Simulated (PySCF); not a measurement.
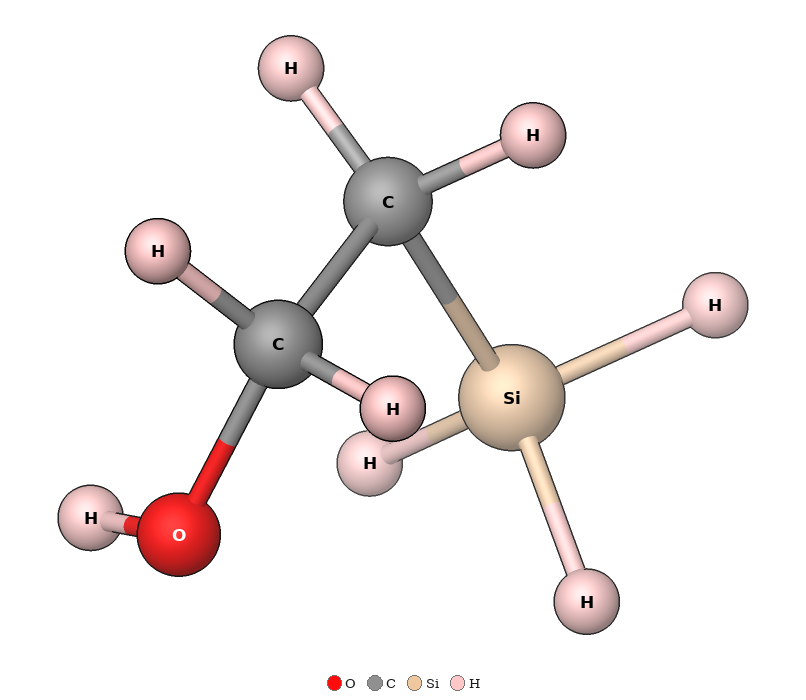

Orthographic view. Distant atoms are faded towards the background colour. Geometry: a frame of a GFN2-xTB molecular-dynamics simulation, not a minimum.

Write the InChI string.

Answer. InChI=1S/C2H8OSi/c3-1-2-4/h3H,1-2H2,4H3

Timing: the PBE0/pcSseg-1 NMR shielding run behind this (12 atoms in its input) took 5.8 s (wall time) on one thread of Arm Neoverse V1, with a peak memory of 0.56 GiB. The host was shared with other jobs, which can slow a run.
